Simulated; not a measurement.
**SrB2: from a guess to a relaxed structure**

Where does this trial cell of SrB2 go when cell and atoms are let free?

Program: an electronic-structure code. Level of theory: DFT PBE, scalar-relativistic, plane waves, PAW. These are calculated values, not measurements.

## (1) The system as given

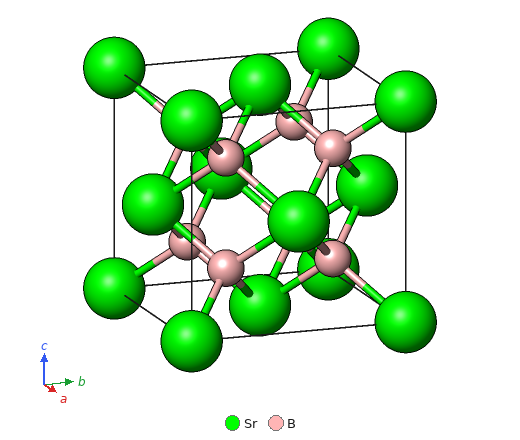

The starting structure, seen slightly off an axis (strontium green, boron pink). Atoms on the faces are drawn again on the opposite ones. The cell drawn here is the conventional one.

Coordinates:

```
CELL_PARAMETERS angstrom
0.00000 2.65424 2.65424
2.65424 0.00000 2.65424
2.65424 2.65424 0.00000
ATOMIC_POSITIONS crystal
Sr 0.00000 0.00000 0.00000
B 0.25000 0.25000 0.25000
B 0.75000 0.75000 0.75000
```

Recipe of the guess: species swapped into a database cell of LuH2 (Fm-3m, No. 225), with Sr on the Lu sites and B on the H sites. Its size is a rough estimate.

## (2) A first look at the guess

input.yaml

```yaml
crystal:
  lattice:
    - [0.0, 2.6542415, 2.6542415]
    - [2.6542415, 0.0, 2.6542415]
    - [2.6542415, 2.6542415, 0.0]
  atoms:
    - { symbol: Sr, position: [0.0, 0.0, 0.0] }
    - { symbol: B, position: [0.25, 0.25, 0.25] }
    - { symbol: B, position: [0.75, 0.75, 0.75] }
basis:
  ecutwfc: 420
kpoints:
  mp_grid: { grid: [6, 6, 6] }
hamiltonian:
  xc: pbe
scf:
  occupations: { method: gaussian, width: 0.1 }
  lower_state_search: "off"
output:
  forces: true
  stress: true
  eigenvalues: true
```

Started as:

```bash
$ dft run input.yaml --threads 1 --pin off --max-ram 2560MiB --backend cpu --events-out ev --progress --plain --runs-dir out
```

What it wrote, shortened:

```text
Warning: RAYON_NUM_THREADS=1 ignored (pool sized by the plan → 1); use --threads N
[...]
Pseudopotentials: kind: paw
Pseudopotential: Sr, paw, valence charge 10, recommended cutoff 420 eV (normal), Sr.paw
Pseudopotential: B, paw, valence charge 3, recommended cutoff 420 eV (normal), B.paw
Functional definition: PBE
[...]
Crystal: 3 atoms, lattice volume = 37.398 Å³
Basis set: ecut = 420 eV, 725 PW (Γ), exchange–correlation on 54×54×54 points (8 copies of the dense FFT grid, shifted against one another)
Bands: 12, of which v1, the nominal top of the filled ones, is band 8 counted from 1 (7 counted from 0)
Symmetry: 48 space group operations
Space group: Fm-3m (ITA 225), of the structure as read, at distance tolerance 3.3e-5 Å
k-points: 16 of 216
[...]
SCF iter   1: F=—  HF=-3847.194850 eV  |F-HF|=—  |Δ(HF+E_count)|=         —  Δρ=4.19e-3  dr2=3.96e-3  ethr=1.77e-3  ⟨swp⟩=6.8  Hψ=1493  notcnv=0
[...]
SCF iter   6: F=-3847.194608 eV  HF=-3847.194608 eV  |F-HF|=3.34e-10  |Δ(HF+E_count)|=   9.97e-8  Δρ=1.49e-6  dr2=7.46e-10  ethr=3.79e-10  ⟨swp⟩=3.6  Hψ=899  notcnv=0
[...]
SCF converged after 6 iterations
Free energy (F): -3847.194608 eV
[...]
E sigma→0 (E₀):  -3847.192237 eV
Entropy (-TS):   -0.004741 eV (-1.580 meV/atom)
Fermi energy:    10.678646 eV
[...]
--- Forces (eV/Å), atoms counted from 1 ---
  atom   1  Sr    -0.00000000     0.00000000     0.00000000
  atom   2  B      0.00000000     0.00000000     0.00000000
  atom   3  B      0.00000000     0.00000000    -0.00000000
[...]
--- Stress (GPa, compression-positive) ---
       49.685906      -0.000000      -0.000000
       -0.000000      49.685906      -0.000000
       -0.000000       0.000000      49.685906
  P = ⅓ Tr σ = 49.6859 GPa (496.859 kbar)
--- Band table (eV; the first three rows and the last of 16) ---
  k-point 0: bands = ["-22.1262", "-4.2514", "-4.2514", "-4.2514", "2.2664", "8.1949", "8.1949", "8.1949", "10.0570", "15.0446", "15.0446", "15.0446"]
[...]
```

It took 0.56 s on 1 thread of Intel Xeon Platinum 8488C (Sapphire Rapids), shared host; peak memory 0.34 GiB.

From the probe: pressure 49.7 GPa, largest force 0.00 eV/Å, gap on this mesh none (metal). A cheap, loose relaxation comes first.

## (3) Rough relaxation on the coarse mesh

input.yaml, as its differences from that of step 2:

```diff
@@ -22 +22,6 @@
   eigenvalues: true
+relax:
+  adjacent_minimum: "off"
+  f_tol: 0.04
+  max_steps: 70
+  cell: { stress_tol: 0.4 }
```

Started as:

```bash
$ dft run input.yaml --threads 1 --pin off --max-ram 2560MiB --backend cpu --events-out ev --progress --plain --runs-dir out
```

What it wrote:

```text
Warning: RAYON_NUM_THREADS=1 ignored (pool sized by the plan → 1); use --threads N
Engine: dft, x86_64-unknown-linux-gnu
Pseudopotentials: kind: paw
Pseudopotential: Sr, paw, valence charge 10, recommended cutoff 420 eV (normal), Sr.paw
Pseudopotential: B, paw, valence charge 3, recommended cutoff 420 eV (normal), B.paw
Functional definition: PBE
  parameter kappa = 0.804
  parameter beta = 0.06672455060314922
  exchange = pbe_x(kappa = kappa, mu = beta*pi^2/3)
  correlation = pbe_c(beta = beta)
Crystal: 3 atoms, lattice volume = 37.398 Å³
Basis set: ecut = 420 eV, 725 PW (Γ), exchange–correlation on 54×54×54 points (8 copies of the dense FFT grid, shifted against one another)
Bands: 12, of which v1, the nominal top of the filled ones, is band 8 counted from 1 (7 counted from 0)
Symmetry: 48 space group operations
Space group: Fm-3m (ITA 225), of the structure as read, at distance tolerance 3.3e-5 Å
k-points: 16 of 216
Non-local potential: Sr, projectors of the file, l = 0: 3, l = 1: 2, l = 2: 2
Non-local potential: B, projectors of the file, l = 0: 2, l = 1: 2, l = 2: 1
PAW form: soft (Blöchl's): semilocal exchange-correlation on the pseudo side does not see the compensation charge
PAW one-centre angular grid: Sr, 110 points (default); XC on 64 Gauss nodes
PAW one-centre angular grid: B, 110 points (default); XC on 64 Gauss nodes
Initial density: superposition of atomic densities (neutral atoms: chi_scale 0, normalization atom), corrected by the library's trained network
Initial wavefunctions: pseudopotential atomic-orbital guess
Functional: x = pbe(κ = 0.804, μ = 0.2195149727645171), c = pbe(β = 0.06672455060314922)
SCF iter   1: F=—  HF=-3847.194849 eV  |F-HF|=—  |Δ(HF+E_count)|=         —  Δρ=4.19e-3  dr2=3.96e-3  ethr=1.77e-3  ⟨swp⟩=6.8  Hψ=1493  notcnv=0
preconditioner: auto → none  [insulator: Δε(μ)=0.310 eV  Ē_g=11.414 eV  σ=0.100 eV  W_gap=0.87  n_scr=14 (ndim 8)  ℏωp=22.7 eV  f_vac=0.000  D(μ)=0.95/eV (n_scr^D=8)  ε∞_Penn≈5.0]
SCF iter   2: F=—  HF=-3847.194379 eV  |F-HF|=—  |Δ(HF+E_count)|=   4.71e-4  Δρ=1.88e-3  dr2=8.72e-4  ethr=2.48e-5  ⟨swp⟩=2.2  Hψ=414  notcnv=0
SCF iter   3: F=—  HF=-3847.194615 eV  |F-HF|=—  |Δ(HF+E_count)|=   2.36e-4  Δρ=3.96e-4  dr2=5.91e-5  ethr=5.45e-6  ⟨swp⟩=2.3  Hψ=274  notcnv=0
SCF iter   4: F=—  HF=-3847.194607 eV  |F-HF|=—  |Δ(HF+E_count)|=   7.83e-6  Δρ=1.43e-4  dr2=4.63e-6  ethr=3.69e-7  ⟨swp⟩=2.3  Hψ=306  notcnv=0
iter 5 did not close the SCF: its close was put off for the readings that it lacked (scf_convergence_deferred on its scf_iter line)
SCF iter   5: F=-3847.194608 eV  HF=-3847.194608 eV  |F-HF|=8.02e-8  |Δ(HF+E_count)|=   6.82e-7  Δρ=1.99e-5  dr2=6.07e-8  ethr=2.90e-8  ⟨swp⟩=2.4  Hψ=304  notcnv=0
SCF iter   6: F=-3847.194608 eV  HF=-3847.194608 eV  |F-HF|=3.33e-10  |Δ(HF+E_count)|=   9.99e-8  Δρ=1.48e-6  dr2=7.45e-10  ethr=3.79e-10  ⟨swp⟩=3.6  Hψ=902  notcnv=0
SCF 1 converged in 6 iterations: F = -3847.194608 eV  dr2 = 7.45e-10
relax step   1: F+E_penalty+E_count = -3847.19460785 eV  Δ(F+E_penalty+E_count) = +0.000e0 eV  max|allowed force component| = 2.467e-17 eV/Å  Δτ_max = 0.0000 Å  P = +49.686 GPa  Ω = 37.398 Å³  (6 SCF iters, dr2 threshold 1.00e-7 eV, accepted)
Crystal: 3 atoms, lattice volume = 43.139 Å³
Basis set: ecut = 420 eV, 869 PW (Γ), exchange–correlation on 54×54×54 points (8 copies of the dense FFT grid, shifted against one another)
Initial density: handed on by an earlier stage of this run
Initial wavefunctions: those handed on with the density
iter 1 solved again at ethr=2.64e-4 eV; its pass at ethr=3.10e-3 eV (dr2=4.22e-2 eV) is discarded
SCF iter   1: F=—  HF=-3848.557279 eV  |F-HF|=—  |Δ(HF+E_count)|=         —  Δρ=9.08e-3  dr2=4.37e-2  ethr=2.64e-4  ⟨swp⟩=1.0  Hψ=1545  notcnv=0
preconditioner: auto → none  [insulator: Δε(μ)=0.162 eV  Ē_g=11.121 eV  σ=0.100 eV  W_gap=0.51  n_scr=14 (ndim 8)  ℏωp=21.2 eV  f_vac=0.000  D(μ)=2.65/eV (n_scr^D=26)  ε∞_Penn≈4.6]
SCF iter   2: F=—  HF=-3848.543673 eV  |F-HF|=—  |Δ(HF+E_count)|=   1.36e-2  Δρ=2.74e-3  dr2=3.74e-3  ethr=2.64e-4  ⟨swp⟩=3.1  Hψ=364  notcnv=0
SCF iter   3: F=—  HF=-3848.542903 eV  |F-HF|=—  |Δ(HF+E_count)|=   7.70e-4  Δρ=5.74e-4  dr2=1.42e-4  ethr=2.34e-5  ⟨swp⟩=2.0  Hψ=268  notcnv=0
SCF iter   4: F=—  HF=-3848.542908 eV  |F-HF|=—  |Δ(HF+E_count)|=   4.82e-6  Δρ=5.71e-5  dr2=6.14e-7  ethr=8.88e-7  ⟨swp⟩=1.9  Hψ=277  notcnv=0
iter 5 did not close the SCF: its close was put off for the readings that it lacked (scf_convergence_deferred on its scf_iter line)
SCF iter   5: F=-3848.542909 eV  HF=-3848.542909 eV  |F-HF|=8.74e-9  |Δ(HF+E_count)|=   4.78e-7  Δρ=7.40e-6  dr2=7.43e-9  ethr=3.84e-9  ⟨swp⟩=2.1  Hψ=313  notcnv=0
SCF iter   6: F=-3848.542909 eV  HF=-3848.542909 eV  |F-HF|=1.10e-10  |Δ(HF+E_count)|=   1.11e-8  Δρ=1.06e-6  dr2=1.75e-10  ethr=4.64e-11  ⟨swp⟩=3.1  Hψ=890  notcnv=0
SCF 2 converged in 6 iterations: F = -3848.542909 eV  dr2 = 1.75e-10
relax step   2: F+E_penalty+E_count = -3848.54290876 eV  Δ(F+E_penalty+E_count) = -1.348e0 eV  max|allowed force component| = 2.467e-17 eV/Å  Δτ_max = 0.0000 Å  P = +27.861 GPa  Ω = 43.139 Å³  energy of the carried Pulay correction = -2.939e-3 eV  (6 SCF iters, dr2 threshold 3.00e-7 eV, accepted)
Crystal: 3 atoms, lattice volume = 49.438 Å³
Basis set: ecut = 420 eV, 941 PW (Γ), exchange–correlation on 54×54×54 points (8 copies of the dense FFT grid, shifted against one another)
iter 1 solved again at ethr=1.25e-4 eV; its pass at ethr=3.10e-3 eV (dr2=2.01e-2 eV) is discarded
SCF iter   1: F=—  HF=-3849.334175 eV  |F-HF|=—  |Δ(HF+E_count)|=         —  Δρ=5.75e-3  dr2=2.06e-2  ethr=1.25e-4  ⟨swp⟩=1.0  Hψ=1537  notcnv=0
preconditioner: auto → none  [insulator: Δε(μ)=0.168 eV  Ē_g=10.690 eV  σ=0.100 eV  W_gap=0.74  n_scr=14 (ndim 8)  ℏωp=19.8 eV  f_vac=0.000  D(μ)=1.68/eV (n_scr^D=14)  ε∞_Penn≈4.4]
SCF iter   2: F=—  HF=-3849.329549 eV  |F-HF|=—  |Δ(HF+E_count)|=   4.63e-3  Δρ=1.95e-3  dr2=2.44e-3  ethr=1.25e-4  ⟨swp⟩=2.9  Hψ=287  notcnv=0
SCF iter   3: F=—  HF=-3849.329347 eV  |F-HF|=—  |Δ(HF+E_count)|=   2.03e-4  Δρ=3.69e-4  dr2=7.90e-5  ethr=1.53e-5  ⟨swp⟩=2.0  Hψ=257  notcnv=0
SCF iter   4: F=—  HF=-3849.329369 eV  |F-HF|=—  |Δ(HF+E_count)|=   2.19e-5  Δρ=6.27e-5  dr2=9.71e-7  ethr=4.94e-7  ⟨swp⟩=2.6  Hψ=312  notcnv=0
iter 5 did not close the SCF: its close was put off for the readings that it lacked (scf_convergence_deferred on its scf_iter line)
SCF iter   5: F=-3849.329369 eV  HF=-3849.329369 eV  |F-HF|=2.49e-9  |Δ(HF+E_count)|=   5.98e-7  Δρ=7.26e-6  dr2=1.86e-8  ethr=6.07e-9  ⟨swp⟩=2.1  Hψ=310  notcnv=0
SCF iter   6: F=-3849.329369 eV  HF=-3849.329369 eV  |F-HF|=1.36e-10  |Δ(HF+E_count)|=   7.21e-9  Δρ=1.56e-6  dr2=5.77e-10  ethr=1.16e-10  ⟨swp⟩=3.2  Hψ=909  notcnv=0
SCF 3 converged in 6 iterations: F = -3849.329369 eV  dr2 = 5.77e-10
relax step   3: F+E_penalty+E_count = -3849.32936911 eV  Δ(F+E_penalty+E_count) = -7.865e-1 eV  max|allowed force component| = 6.129e-17 eV/Å  Δτ_max = 0.0000 Å  P = +13.454 GPa  Ω = 49.438 Å³  energy of the carried Pulay correction = -5.721e-3 eV  (6 SCF iters, dr2 threshold 3.00e-7 eV, accepted)
[... 12 lines left out ...]
relax step   4: F+E_penalty+E_count = -3849.69693016 eV  Δ(F+E_penalty+E_count) = -3.676e-1 eV  max|allowed force component| = 3.007e-17 eV/Å  Δτ_max = 0.0000 Å  P = +4.615 GPa  Ω = 56.323 Å³  energy of the carried Pulay correction = -8.343e-3 eV  (6 SCF iters, dr2 threshold 3.00e-7 eV, accepted)
[... 11 lines left out ...]
relax step   5: F+E_penalty+E_count = -3849.76738282 eV  Δ(F+E_penalty+E_count) = -7.045e-2 eV  max|allowed force component| = 1.927e-17 eV/Å  Δτ_max = 0.0000 Å  P = -0.810 GPa  Ω = 63.043 Å³  energy of the carried Pulay correction = -1.057e-2 eV  (6 SCF iters, dr2 threshold 3.00e-7 eV, accepted)
[... 12 lines left out ...]
relax step   6: F+E_penalty+E_count = -3849.77073818 eV  Δ(F+E_penalty+E_count) = -3.355e-3 eV  max|allowed force component| = 2.544e-17 eV/Å  Δτ_max = 0.0000 Å  P = -0.055 GPa  Ω = 61.939 Å³  energy of the carried Pulay correction = -1.022e-2 eV  (6 SCF iters, dr2 threshold 3.00e-7 eV, accepted)
[... 11 lines left out ...]
relax step   7: F+E_penalty+E_count = -3849.83784919 eV  Δ(F+E_penalty+E_count) = -6.711e-2 eV  max|allowed force component| = 2.313e-17 eV/Å  Δτ_max = 0.0000 Å  P = +0.814 GPa  Ω = 61.939 Å³  stress off target by 8.14e-1 GPa  SCF on the basis re-selected at this cell (its energy is not comparable with the rows above)  (6 SCF iters)
[... 13 lines left out ...]
relax step   8: F+E_penalty+E_count = -3849.84072980 eV  Δ(F+E_penalty+E_count) = -2.881e-3 eV  max|allowed force component| = 3.238e-17 eV/Å  Δτ_max = 0.0000 Å  P = +0.099 GPa  Ω = 63.075 Å³  energy of the carried Pulay correction = -3.193e-4 eV  (6 SCF iters, dr2 threshold 3.00e-7 eV, accepted)
iter 1 solved again at ethr=1.84e-7 eV; its pass at ethr=3.10e-3 eV (dr2=2.95e-5 eV) is discarded
SCF iter   1: F=—  HF=-3849.841065 eV  |F-HF|=—  |Δ(HF+E_count)|=         —  Δρ=1.48e-5  dr2=1.66e-8  ethr=1.84e-7  ⟨swp⟩=3.9  Hψ=2141  notcnv=0
eigensolver tolerance schedule: the retry pair's looser diagonalisation over-reported the residual by 1772.61 of it (diagonalisation noise at 0.12 of the residual, at the tolerance the schedule requests for it); recorded, not acted on — ethr = c·dr2/N_el stays at c = 1.0e-1
preconditioner: auto → Kerker (q_TF=auto, 2.171 Å⁻¹)  [metal: Δε(μ)=0.028 eV  Ē_g=10.274 eV  σ=0.100 eV  W_gap=0.15  n_scr=14 (ndim 8)  ℏωp=17.5 eV  f_vac=0.000  D(μ)=2.33/eV (n_scr^D=14)]
SCF iter   2: F=—  HF=-3849.841057 eV  |F-HF|=—  |Δ(HF+E_count)|=   8.31e-6  Δρ=7.87e-6  dr2=4.04e-9  ethr=1.04e-10  ⟨swp⟩=3.1  Hψ=429  notcnv=0
iter 3 did not close the SCF: its close was put off for the readings that it lacked (scf_convergence_deferred on its scf_iter line)
SCF iter   3: F=-3849.841057 eV  HF=-3849.841057 eV  |F-HF|=9.91e-10  |Δ(HF+E_count)|=   9.06e-8  Δρ=9.20e-7  dr2=1.22e-10  ethr=2.52e-11  ⟨swp⟩=2.1  Hψ=313  notcnv=0
iter 4 did not close the SCF: its close was put off for the readings that it lacked (scf_convergence_deferred on its scf_iter line)
SCF iter   4: F=-3849.841057 eV  HF=-3849.841057 eV  |F-HF|=1.96e-11  |Δ(HF+E_count)|=   1.03e-9  Δρ=1.83e-7  dr2=2.01e-11  ethr=1.00e-12  ⟨swp⟩=2.0  Hψ=260  notcnv=0
iter 5 did not close the SCF: its close was put off for the readings that it lacked (scf_convergence_deferred on its scf_iter line)
SCF iter   5: F=-3849.841057 eV  HF=-3849.841057 eV  |F-HF|=9.09e-13  |Δ(HF+E_count)|=  2.46e-11  Δρ=3.58e-8  dr2=1.22e-12  ethr=1.00e-12  ⟨swp⟩=1.1  Hψ=194  notcnv=0
iter 6 did not close the SCF: its close was put off for the readings that it lacked (scf_convergence_deferred on its scf_iter line)
SCF iter   6: F=-3849.841057 eV  HF=-3849.841057 eV  |F-HF|=2.73e-12  |Δ(HF+E_count)|=  9.09e-13  Δρ=9.76e-9  dr2=1.40e-13  ethr=1.00e-12  ⟨swp⟩=1.0  Hψ=192  notcnv=0
SCF iter   7: F=-3849.841057 eV  HF=-3849.841057 eV  |F-HF|=1.82e-12  |Δ(HF+E_count)|=  9.09e-13  Δρ=4.24e-9  dr2=1.84e-14  ethr=1.00e-12  ⟨swp⟩=1.1  Hψ=449  notcnv=0
SCF 9 converged in 7 iterations: F = -3849.841057 eV  dr2 = 1.84e-14
relax step   9: F+E_penalty+E_count = -3849.84105710 eV  Δ(F+E_penalty+E_count) = -3.273e-4 eV  max|allowed force component| = 2.159e-17 eV/Å  Δτ_max = 0.0000 Å  P = +0.097 GPa  Ω = 63.075 Å³  stress off target by 9.70e-2 GPa  SCF on the basis re-selected at this cell (its energy is not comparable with the rows above)  (7 SCF iters)
basis re-selected at this cell: Δ(F+E_penalty+E_count) = -3.273e-4 eV, ΔP = -0.002 GPa vs the last step (what re-selecting the basis moved, of the pressure what is left beyond the Pulay correction that the steps carried, after the strain that the cell walked since its last selection, with what the two solves' SCF thresholds leave and, on support functions, any second-order correction that the steps lacked; it is no measure of the basis error at this ecutwfc). This SCF's stress stands 9.70e-2 GPa from its target on what of the cell is left free (relax.cell.stress_tol is 4.00e-1 GPa) and its largest allowed force component is 2.16e-17 eV/Å (relax.f_tol is 4.00e-2 eV/Å): within both
SCF converged after 7 iterations
Free energy (F): -3849.841057 eV
Harris-Foulkes:  -3849.841057 eV  (|F-HF|=1.82e-12)
Internal energy: -3849.829398 eV  (E = F + TS)
E sigma→0 (E₀):  -3849.835228 eV
Entropy (-TS):   -0.011659 eV (-3.886 meV/atom)
Fermi energy:    5.010262 eV
--- Per-component energies (eV) ---
  E_band       = -104.096890
  E_kinetic    = 320.758791
  E_local      = -762.619771  (includes V_loc(G=0)·N_el)
  E_nonlocal   = 232.242742
  E_hartree    = 189.836272
  E_xc         = -230.251346
  E_vxc        = -228.700562  (∫ρ·V_xc dr)
  E_paw        = -2851.355259  (= ΣΔE_a)
  E_vpaw       = -45.450633  (= ΣTr[D̂ρ^β])
  E_aug_tail   = -0.000004  (compensation charges beyond the density's cutoff)
  E_ewald      = -748.440824
  E_smearing   = -0.011659  (= −TS)
  E_closure    = -0.000000  (closes the sum)
  Σ components = -3849.841057   (vs F -3849.841057, Δ=0.00e0)
--- Forces (eV/Å), atoms counted from 1 ---
  atom   1  Sr     0.00000000    -0.00000000     0.00000000
  atom   2  B      0.00000000    -0.00000000     0.00000000
  atom   3  B     -0.00000000     0.00000000    -0.00000000
  max |Σ_I F_I| component: 1.16e-17 eV/Å
--- Stress (GPa, compression-positive) ---
        0.096998      -0.000000      -0.000000
       -0.000000       0.096998      -0.000000
       -0.000000      -0.000000       0.096998
  P = ⅓ Tr σ = 0.0970 GPa (0.970 kbar)
--- Band table (eV; the first three rows and the last of 16) ---
  k-point 0: bands = ["-28.4913", "-10.6046", "-10.6046", "-10.6046", "-2.2404", "2.4080", "4.0467", "4.0467", "4.0467", "8.1366", "8.1366", "8.1366"]
  k-point 1: bands = ["-28.4882", "-10.6794", "-10.6145", "-10.6145", "-1.9120", "1.6364", "4.2360", "4.2360", "5.0160", "7.5119", "7.5119", "7.7477"]
  k-point 2: bands = ["-28.4820", "-10.8213", "-10.6340", "-10.6340", "-1.1550", "0.7904", "4.6329", "4.6329", "6.0597", "6.8607", "6.8607", "6.9282"]
  k-point 15: bands = ["-28.4748", "-10.8421", "-10.7494", "-10.7036", "0.2774", "0.2946", "3.1622", "4.2731", "5.5837", "6.8149", "7.6689", "8.8352"]
--- Relaxed structure (7 steps of the walk, 7 accepted, 2 SCFs on fresh bases) ---
  F+E_penalty+E_count = -3849.84105710 eV   max|allowed force component| = 2.159e-17 eV/Å   (the final SCF, on the basis selected at the relaxed cell)
  cell:  # Å, volume = 63.0745 Å³
    - [5.318293650329427e-34, 3.159424424882844, 3.159424424882844]
    - [3.159424424882844, 1.8215955926607082e-33, 3.159424424882844]
    - [3.159424424882844, 3.159424424882844, 9.139823584006465e-34]
  atoms:
    - { symbol: Sr, position: [2.121826689306008e-33, -2.534829260083444e-33, -1.1457246854417515e-33] }
    - { symbol: B, position: [0.25, 0.25, 0.25] }
    - { symbol: B, position: [0.7500000000000001, 0.7500000000000001, 0.7500000000000001] }
```

Run time: 5.3 s. Hardware: 1 thread of Intel Xeon Platinum 8488C (Sapphire Rapids), shared host; peak memory 0.36 GiB.

Step by step:

```
step  energy from step 1 (eV/cell)  largest force component (eV/Å)  pressure (GPa)  volume (Å³)
   1                        0.0000                          0.0000           49.69        37.40
   2                       -1.3483                          0.0000           27.86        43.14
   3                       -2.1348                          0.0000           13.45        49.44
   4                       -2.5023                          0.0000            4.61        56.32
   5                       -2.5728                          0.0000           -0.81        63.04
   6                       -2.5761                          0.0000           -0.06        61.94
   7                       -2.6432                          0.0000            0.81        61.94
   8                       -2.6461                          0.0000            0.10        63.07
   9                       -2.6464                          0.0000            0.10        63.07
```

Step 1 is the start. Steps 7, 9 each repeat the geometry before them on a plane-wave basis chosen anew, so the energy can jump there without any move.

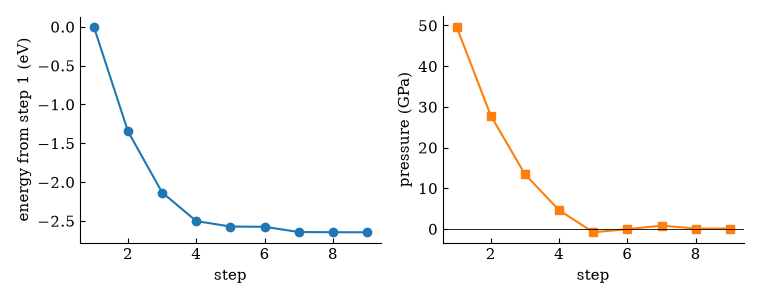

Energy and pressure along the relaxation.

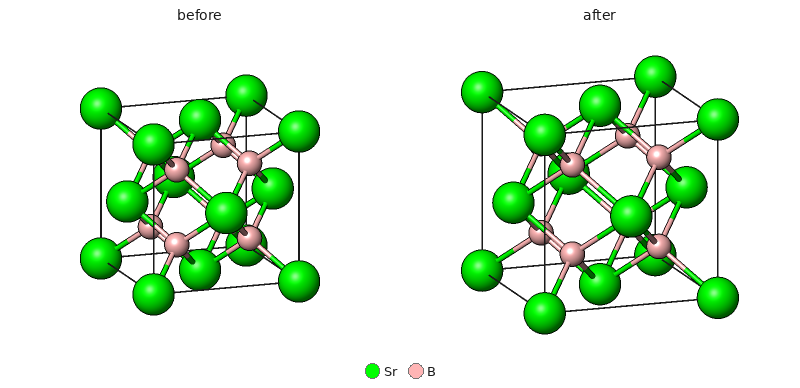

The structure before (left) and after (right) the relaxation, drawn at the same scale.

Lengths and angles in the start's conventional setting:

|  | before | after | change |
| --- | --- | --- | --- |
| a (Å) | 5.308 | 6.319 | +19.0 % |
| b (Å) | 5.308 | 6.319 | +19.0 % |
| c (Å) | 5.308 | 6.319 | +19.0 % |
| volume (Å³/atom) | 12.47 | 21.02 | +68.7 % |
| shortest distance (Å) | 2.299 | 2.736 | +19.0 % |
| space group (0.01 Å) | Fm-3m | Fm-3m | same |

Forces and stress were held to the start's 48 operations: a distortion of lower symmetry was not tested.

(Part 1 of 2 ends here.)
